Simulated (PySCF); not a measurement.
# C3H4F2 (SMILES C/C(F)=C/F) at 6 levels

Aim: a comparison of 6 runs (PBE0/6-31G, wB97X/3-21G, B3LYP/6-31G*, TPSS/cc-pVDZ, TPSSh/def2-SVP, CCSD(T)/6-31G**) of C3H4F2. 

The calculation is run with PySCF 2.14.0.

### Step 1. The structure to begin with

C3H4F2 has 9 atoms, charge 0, and is taken as a singlet. As SMILES, `C/C(F)=C/F`. The coordinates come from a PBE0-D4/def2-TZVP relaxation.

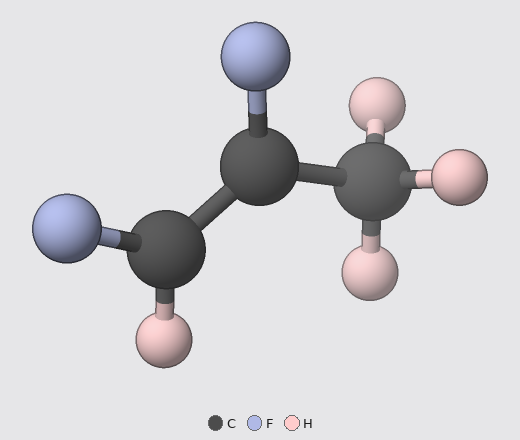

The structure, seen from a chosen angle (carbon dark grey, fluorine light blue, hydrogen pink).

### Step 2. Energy and forces at PBE0/6-31G (run 1)

Contents of run.py:

```python
import pyscf.grad
from pyscf import gto, dft

mol = gto.M(
    atom='''
C      1.447530    -1.017618     1.282746
C      0.224499     0.570697    -0.661404
F      1.840026     1.818106    -2.158256
C     -2.239136     0.832235    -1.007413
F     -3.194771     2.308300    -2.812290
H      2.656388    -2.440770     0.398165
H      2.631633     0.137761     2.520517
H      0.031558    -1.976276     2.430944
H     -3.635833    -0.123588     0.137383
''',
    verbose=4,
    unit='bohr',
    max_memory=1860,
    basis='6-31g',
)

mf = dft.RKS(mol)
mf.xc = 'pbe0'
mf.conv_tol = 1e-10
mf.grids.level = 5
mf.kernel()
if not mf.converged:
    mf = mf.newton().run(mf.mo_coeff, mf.mo_occ)

energy = mf.e_tot
print('E(%s) = %.9f' % ('PBE0', energy))
grad = mf.Gradients().kernel()
dip = mf.dip_moment()
pop, q = mf.mulliken_pop()
```

Command:

```sh
OMP_NUM_THREADS=1 python run.py
```

Output:

```text
PySCF version 2.14.0

[... 78 lines left out ...]
converged SCF energy = -315.9631139706
[... 13 lines left out ...]
Dipole moment(X, Y, Z, Debye):  0.03028, -1.96176,  2.38386
[... 24 lines left out ...]
pop of  2 F 2pz           1.09571
pop of  2 F 3px           0.65433
pop of  2 F 3py           0.68483
pop of  2 F 3pz           0.66628
pop of  3 C 1s            1.99641
pop of  3 C 2s            0.70918
pop of  3 C 3s            0.41201
pop of  3 C 2px           0.77749
pop of  3 C 2py           0.64178
pop of  3 C 2pz           0.62652
pop of  3 C 3px           0.20557
pop of  3 C 3py           0.30481
pop of  3 C 3pz           0.23003
pop of  4 F 1s            1.99733
pop of  4 F 2s            0.93234
pop of  4 F 3s            1.07478
pop of  4 F 2px           1.15797
pop of  4 F 2py           1.09147
pop of  4 F 2pz           1.04689
pop of  4 F 3px           0.69457
pop of  4 F 3py           0.67053
pop of  4 F 3pz           0.64206
pop of  5 H 1s            0.52244
pop of  5 H 2s            0.27278
pop of  6 H 1s            0.52244
pop of  6 H 2s            0.27277
pop of  7 H 1s            0.52634
pop of  7 H 2s            0.28715
pop of  8 H 1s            0.53452
pop of  8 H 2s            0.28455
 ** Mulliken atomic charges  **
charge of    0C =     -0.56378
charge of    1C =      0.31148
charge of    2F =     -0.31296
charge of    3C =      0.09620
charge of    4F =     -0.30795
charge of    5H =      0.20478
charge of    6H =      0.20479
charge of    7H =      0.18650
charge of    8H =      0.18093
```

Run time: 21 s. Hardware: 1 thread of Intel Xeon at 2.70GHz, shared host; peak memory 0.55 GiB.

### Step 3. Energy and forces at wB97X/3-21G (run 2)

Contents of calc.py:

```python
import pyscf.grad
from pyscf import gto, dft

system = gto.M(
    atom='''
C        0.766000      -0.538500       0.678800
C        0.118800       0.302000      -0.350000
F        0.973700       0.962100      -1.142100
C       -1.184900       0.440400      -0.533100
F       -1.690600       1.221500      -1.488200
H        1.405700      -1.291600       0.210700
H        1.392600       0.072900       1.333800
H        0.016700      -1.045800       1.286400
H       -1.924000      -0.065400       0.072700
''',
    verbose=4,
    max_memory=1860,
    charge=0,
    basis='3-21g',
)

mf = dft.RKS(system)
mf.xc = 'wb97x'
mf.conv_tol = 1e-10
mf.grids.level = 5
mf.kernel()
if not mf.converged:
    mf = mf.newton().run(mf.mo_coeff, mf.mo_occ)

e_tot = mf.e_tot
print(f'total energy: {e_tot:.8f} hartree')
grad = mf.Gradients().kernel()
dip = mf.dip_moment()
pop, q = mf.mulliken_pop()
```

Command:

```sh
OMP_NUM_THREADS=1 python calc.py
```

Output:

```text
PySCF version 2.14.0

[... 76 lines left out ...]
converged SCF energy = -314.574923206736
total energy: -314.57492321 hartree
[... 12 lines left out ...]
Dipole moment(X, Y, Z, Debye):  0.04553, -1.72490,  2.09624
[... 24 lines left out ...]
pop of  2 F 2pz           0.82694
pop of  2 F 3px           0.91985
pop of  2 F 3py           0.95315
pop of  2 F 3pz           0.93519
pop of  3 C 1s            1.98440
pop of  3 C 2s            0.41215
pop of  3 C 3s            0.77298
pop of  3 C 2px           0.64064
pop of  3 C 2py           0.50635
pop of  3 C 2pz           0.49669
pop of  3 C 3px           0.31071
pop of  3 C 3py           0.44047
pop of  3 C 3pz           0.35659
pop of  4 F 1s            1.98411
pop of  4 F 2s            0.44684
pop of  4 F 3s            1.55628
pop of  4 F 2px           0.87471
pop of  4 F 2py           0.82524
pop of  4 F 2pz           0.78765
pop of  4 F 3px           0.96231
pop of  4 F 3py           0.93871
pop of  4 F 3pz           0.90991
pop of  5 H 1s            0.46084
pop of  5 H 2s            0.29534
pop of  6 H 1s            0.46084
pop of  6 H 2s            0.29533
pop of  7 H 1s            0.46390
pop of  7 H 2s            0.31329
pop of  8 H 1s            0.47794
pop of  8 H 2s            0.30840
 ** Mulliken atomic charges  **
charge of    0C =     -0.67720
charge of    1C =      0.24779
charge of    2F =     -0.28799
charge of    3C =      0.07903
charge of    4F =     -0.28576
charge of    5H =      0.24383
charge of    6H =      0.24383
charge of    7H =      0.22281
charge of    8H =      0.21367
```

It took 20 s on 1 thread of Intel Xeon at 2.70GHz, shared host; peak memory 0.55 GiB.

Runs 3 to 5 aren't shown in full; the table further down has their settings and results.

### Step 4. A single-point energy at CCSD(T)/6-31G(d,p) (spherical functions) (run 6)

Contents of input.py:

```python
from pyscf import gto, cc

mol = gto.Mole()
mol.atom = '''
C        0.766000      -0.538500       0.678800
C        0.118800       0.302000      -0.350000
F        0.973700       0.962100      -1.142100
C       -1.184900       0.440400      -0.533100
F       -1.690600       1.221500      -1.488200
H        1.405700      -1.291600       0.210700
H        1.392600       0.072900       1.333800
H        0.016700      -1.045800       1.286400
H       -1.924000      -0.065400       0.072700
'''
mol.charge = 0
mol.verbose = 4
mol.basis = '6-31g**'
mol.max_memory = 1860
mol.build()

mf = mol.RHF()
mf.conv_tol = 1e-10
mf.kernel()
if not mf.converged:
    mf = mf.newton().run(mf.mo_coeff, mf.mo_occ)

mycc = cc.CCSD(mf, frozen=5)
mycc.kernel()
e_t = mycc.ccsd_t()
energy = mycc.e_tot + e_t
print('E = %.10f Eh' % energy)
dip = mf.dip_moment()
pop, q = mf.mulliken_pop()
```

Command:

```sh
OMP_NUM_THREADS=1 python input.py
```

Output:

```text
PySCF version 2.14.0

[... 63 lines left out ...]
converged SCF energy = -314.770509163066
[... 12 lines left out ...]
Init t2, MP2 energy = -315.508400967853  E_corr(MP2) -0.737891804787112
[... 13 lines left out ...]
CCSD converged
[... 3 lines left out ...]
Dipole moment(X, Y, Z, Debye): -0.02247, -1.94859,  2.36729
[... 61 lines left out ...]
pop of  4 F 2py           1.09262
pop of  4 F 2pz           1.04727
pop of  4 F 3px           0.73616
pop of  4 F 3py           0.70473
pop of  4 F 3pz           0.68081
pop of  4 F 3dxy          0.00286
pop of  4 F 3dyz          0.00608
pop of  4 F 3dz^2         0.00381
pop of  4 F 3dxz          0.00393
pop of  4 F 3dx2-y2       0.00203
pop of  5 H 1s            0.52401
pop of  5 H 2s            0.31313
pop of  5 H 2px           0.00441
pop of  5 H 2py           0.00543
pop of  5 H 2pz           0.00307
pop of  6 H 1s            0.52401
pop of  6 H 2s            0.31312
pop of  6 H 2px           0.00431
pop of  6 H 2py           0.00405
pop of  6 H 2pz           0.00455
pop of  7 H 1s            0.52799
pop of  7 H 2s            0.32502
pop of  7 H 2px           0.00506
pop of  7 H 2py           0.00358
pop of  7 H 2pz           0.00432
pop of  8 H 1s            0.53388
pop of  8 H 2s            0.30506
pop of  8 H 2px           0.00521
pop of  8 H 2py           0.00434
pop of  8 H 2pz           0.00494
 ** Mulliken atomic charges  **
charge of    0C =     -0.39471
charge of    1C =      0.42344
charge of    2F =     -0.42889
charge of    3C =      0.23093
charge of    4F =     -0.41128
charge of    5H =      0.14995
charge of    6H =      0.14996
charge of    7H =      0.13404
charge of    8H =      0.14657
```

Run time: 50 s. Hardware: 1 thread of Intel Xeon at 2.70GHz, shared host; peak memory 0.56 GiB.

### Step 5. All runs side by side

```
run                                  level  Cartesian functions      task  energy (Eh)  dipole moment (D) of the reference  HOMO energy (eV)  LUMO energy (eV)  wall time
  1                             PBE0/6-31G                   no  gradient  -315.963114                                3.09             -7.02              0.87       21 s
  2                            wB97X/3-21G                   no  gradient  -314.574923                                2.72             -9.03              3.44       20 s
  3     B3LYP/6-31G* (Cartesian functions)                  yes  gradient  -316.366021                                2.44             -6.49              0.95       39 s
  4                           TPSS/cc-pVDZ                   no  gradient  -316.424757                                2.32             -5.57              0.14       57 s
  5                         TPSSh/def2-SVP                   no  gradient  -316.137484                                2.57             -6.25              0.39       52 s
  6  CCSD(T)/6-31G** (spherical functions)                   no    energy  -315.563012                                3.07             -9.85              5.23       50 s
```

### Step 6. What came out

```
                                          quantity          value
                               run 6: total energy  -315.56301 Eh
       run 6: dipole moment (Hartree–Fock density)         3.07 D
        run 6: HOMO energy (Hartree–Fock orbitals)       -9.85 eV
        run 6: LUMO energy (Hartree–Fock orbitals)        5.23 eV
      run 6: HOMO–LUMO gap (Hartree–Fock orbitals)       15.08 eV
run 6: correlation energy (5 core orbitals frozen)     -792.5 mEh
                             run 6: (T) correction     -21.46 mEh
                              run 6: T1 diagnostic          0.012
```

What this shows: Over runs 1, 2, 3, 4, 5 the dipole moment (its size) runs from 2.32 D (TPSS/cc-pVDZ) to 3.09 D (PBE0/6-31G). The two ends differ in method and basis. Over runs 1, 2, 3, 4, 5 the HOMO–LUMO gap runs from 5.70 eV (TPSS/cc-pVDZ) to 12.47 eV (wB97X/3-21G). Totals of different functionals can't be ranked against each other. All runs together took 4 min, the longest 57 s.
